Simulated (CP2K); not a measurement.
# [C9H8BiF3NO2]+: a first try and a second

Aim: the energy of [C9H8BiF3NO2]+ at PM3.

The results are computed with CP2K 2026.2.

2 further runs of the same task are left out: 1 that didn't finish, 1 set aside as unsound or not needed.

## (1) The structure to begin with

The species is [C9H8BiF3NO2]+ (24 atoms), meant as a singlet with charge +1. Geometry: a GFN2-xTB relaxation, a rough one for these elements and not checked as a minimum.

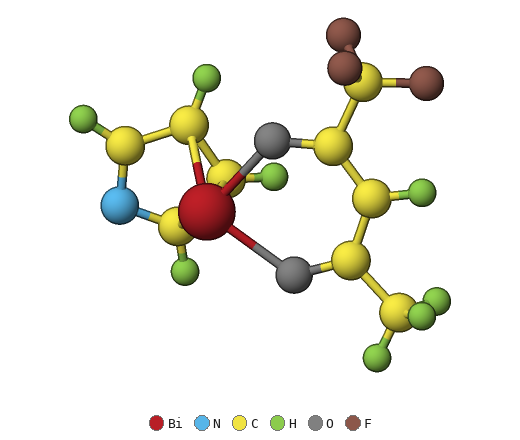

The structure, seen from a chosen angle (bismuth red, nitrogen blue, carbon yellow, hydrogen green, oxygen grey, fluorine brown).

## (2) First attempt

Contents of molecule.inp:

```
&GLOBAL
  PROJECT molecule
  RUN_TYPE ENERGY
  PRINT_LEVEL MEDIUM
&END GLOBAL

&FORCE_EVAL
  METHOD QUICKSTEP
  &DFT
    CHARGE 1
    MULTIPLICITY 1
    # Quickstep
    &QS
      METHOD PM3
      EPS_DEFAULT 1.0E-10
      &SE
        &COULOMB
          CUTOFF [angstrom] 50
          RC_RANGE [angstrom] 0
        &END COULOMB
        &EXCHANGE
          CUTOFF [angstrom] 50
          RC_RANGE [angstrom] 0
        &END EXCHANGE
      &END SE
    &END QS
    &POISSON
      PERIODIC NONE
      POISSON_SOLVER ANALYTIC
    &END POISSON
    # self-consistent field
    &SCF
      SCF_GUESS ATOMIC
      EPS_SCF 1.0E-06
      MAX_SCF 100
      ADDED_MOS 8
      &DIAGONALIZATION
        ALGORITHM STANDARD
      &END DIAGONALIZATION
      &MIXING
        METHOD DIRECT_P_MIXING
        ALPHA 0.4
      &END MIXING
    &END SCF
    # extra output
    &PRINT
      &MOMENTS
        PERIODIC F
        REFERENCE COM
        MAX_MOMENT 1
      &END MOMENTS
      &MO ON
        ENERGIES T
        OCCUPATION_NUMBERS T
        NDIGITS 6
        &EACH
          QS_SCF 0
        &END EACH
        ADD_LAST NUMERIC
      &END MO
      &HIRSHFELD OFF
      &END HIRSHFELD
    &END PRINT
  &END DFT
  # structure
  &SUBSYS
    &CELL
      ABC [Ang] 16.2 14.5 11
      PERIODIC NONE
    &END CELL
    &COORD
      SCALED T
      Bi   0.55130401   0.53761862   0.63656227
      N    0.71771698   0.57895517   0.56863864
      C    0.71123611   0.48672000   0.57044318
      C    0.64725648   0.45499724   0.49553409
      C    0.61076142   0.53768828   0.44344136
      C    0.66057438   0.61155379   0.49397409
      H    0.75385401   0.44618414   0.62280045
      H    0.63332685   0.38516621   0.47079682
      H    0.57297438   0.54105586   0.36343773
      H    0.65736451   0.68357586   0.47166591
      O    0.43464228   0.61593379   0.58830864
      C    0.36747130   0.58690069   0.54385682
      C    0.30326204   0.65661862   0.51492864
      C    0.34866265   0.49319655   0.51986591
      C    0.39875586   0.42029241   0.54760955
      C    0.36830278   0.32153724   0.51938773
      F    0.35046944   0.27704000   0.62186773
      F    0.30117994   0.32124690   0.44974773
      F    0.42708981   0.27470138   0.46155773
      O    0.47044414   0.41919793   0.59746136
      H    0.32384722   0.72529862   0.54024409
      H    0.28952191   0.65471862   0.41796955
      H    0.24614599   0.64001931   0.56243318
      H    0.28957623   0.47874897   0.47892500
    &END COORD
  &END SUBSYS
&END FORCE_EVAL
```

Started as:

```console
OMP_NUM_THREADS=1 cp2k.psmp -i molecule.inp -o molecule.out
```

Log:

```text
*******************************************************************************
 *   ___                                                                       *
 *  /   \                                                                      *
 * [ABORT]                                                                     *
 *  \___/                            Unknown unit: Ang                         *
 *    |                                                                        *
 *  O/|                                                                        *
 * /| |                                                                        *
 * / \                                                   common/cp_units.F:384 *
 *******************************************************************************

 ===== Routine Calling Stack =====

            6 val_create_parsing
            5 section_vals_parse
            4 section_vals_parse
            3 section_vals_parse
            2 section_vals_parse
            1 read_input
```

Run time: 0.78 s. Hardware: 1 thread of Intel Xeon Platinum 8488C (Sapphire Rapids), shared host; peak memory 0.16 GiB.

## (3) What went wrong

The program refused the input.

The log says `\___/                            Unknown unit: Ang`. Cause: the input holds a word that the program doesn't know.

## (4) Second attempt

Contents of job.inp:

```
&GLOBAL
    PROJECT job
    RUN_TYPE ENERGY
    PRINT_LEVEL MEDIUM
&END GLOBAL

&FORCE_EVAL
    METHOD Quickstep
    &DFT
        CHARGE 1
        &QS
            METHOD PM3
            EPS_DEFAULT 1.0E-10
            &SE
                &COULOMB
                    CUTOFF [angstrom] 50
                    RC_RANGE [angstrom] 0
                &END COULOMB
                &EXCHANGE
                    CUTOFF [angstrom] 50
                    RC_RANGE [angstrom] 0
                &END EXCHANGE
            &END SE
        &END QS
        ! isolated system
        &POISSON
            PERIODIC NONE
            POISSON_SOLVER ANALYTIC
        &END POISSON
        ! SCF settings
        &SCF
            SCF_GUESS ATOMIC
            EPS_SCF 1.0E-06
            MAX_SCF 100
            ADDED_MOS 8
            LEVEL_SHIFT 1
            MAX_DIIS 2
            &DIAGONALIZATION
                ALGORITHM STANDARD
            &END DIAGONALIZATION
            &MIXING
                METHOD DIRECT_P_MIXING
                ALPHA 0.4
            &END MIXING
        &END SCF
        ! extra output
        &PRINT
            &MOMENTS
                PERIODIC F
                REFERENCE COM
                MAX_MOMENT 1
            &END MOMENTS
            &MO ON
                ENERGIES T
                OCCUPATION_NUMBERS T
                NDIGITS 6
                &EACH
                    QS_SCF 0
                &END EACH
                ADD_LAST NUMERIC
            &END MO
            &HIRSHFELD OFF
            &END HIRSHFELD
        &END PRINT
    &END DFT
    &SUBSYS
        ! vacuum box
        &CELL
            ABC 16.2 14.5 11
            PERIODIC NONE
        &END CELL
        &COORD
            SCALED T
            Bi   0.55130401   0.53761862   0.63656227
            N    0.71771698   0.57895517   0.56863864
            C    0.71123611   0.48672000   0.57044318
            C    0.64725648   0.45499724   0.49553409
            C    0.61076142   0.53768828   0.44344136
            C    0.66057438   0.61155379   0.49397409
            H    0.75385401   0.44618414   0.62280045
            H    0.63332685   0.38516621   0.47079682
            H    0.57297438   0.54105586   0.36343773
            H    0.65736451   0.68357586   0.47166591
            O    0.43464228   0.61593379   0.58830864
            C    0.36747130   0.58690069   0.54385682
            C    0.30326204   0.65661862   0.51492864
            C    0.34866265   0.49319655   0.51986591
            C    0.39875586   0.42029241   0.54760955
            C    0.36830278   0.32153724   0.51938773
            F    0.35046944   0.27704000   0.62186773
            F    0.30117994   0.32124690   0.44974773
            F    0.42708981   0.27470138   0.46155773
            O    0.47044414   0.41919793   0.59746136
            H    0.32384722   0.72529862   0.54024409
            H    0.28952191   0.65471862   0.41796955
            H    0.24614599   0.64001931   0.56243318
            H    0.28957623   0.47874897   0.47892500
        &END COORD
    &END SUBSYS
&END FORCE_EVAL
```

Started as:

```console
OMP_NUM_THREADS=1 cp2k.psmp -i job.inp > job.out 2>&1
```

Log:

```text
CP2K| version string:                                       CP2K version 2026.2
[...]
 GLOBAL| Method name                                                        CP2K
[...]
 GLOBAL| Run type                                                         ENERGY
[...]
                             - Atoms:                                         24
[...]
                             - Spherical basis functions:                     72
[...]
 Number of electrons:                                                         86
[...]
     1 P_Mix/Diag. 0.40E+00    0.0     0.97071430      -103.3110623075 -1.03E+02
[...]
    61 DIIS/Diag.  0.12E-05    0.0     0.00000076      -123.4848497564 -3.71E-11
  *** SCF run converged in    61 steps ***
  Core-core repulsion energy [eV]:                          14014.35157707284270
  Core Hamiltonian energy [eV]:                             -5497.67018868914511
  Two-electron integral energy [eV]:                       -23753.75007114732944
  Electronic energy [eV]:                                  -17374.54522426280892
  Total energy [eV]:                                        -3360.19364718996621
  Atomic reference energy [eV]:                              3363.24785261077523
  Heat of formation [kcal/mol]:                                70.43165577529760
[...]
 SE_DIPOLE| Moment [Debye]         -1.00749980      -4.49367034       0.04272827
 SE_DIPOLE| Derivative [a.u.]       0.00000000       0.00000000       0.00000000
 ENERGY| Total FORCE_EVAL ( QS ) energy [hartree]           -123.484849756377344
[...]
```

Run time: 1 s. Hardware: 1 thread of Intel Xeon Platinum 8488C (Sapphire Rapids), shared host; peak memory 0.19 GiB.

## (5) What came out

Level: PM3.

| quantity | value |
| --- | --- |
| total energy | -123.48485 Eh |
| HOMO energy | -13.52 eV |
| LUMO energy | -6.59 eV |
| HOMO–LUMO gap | 6.92 eV |
| heat of formation | 70.4 kcal/mol |
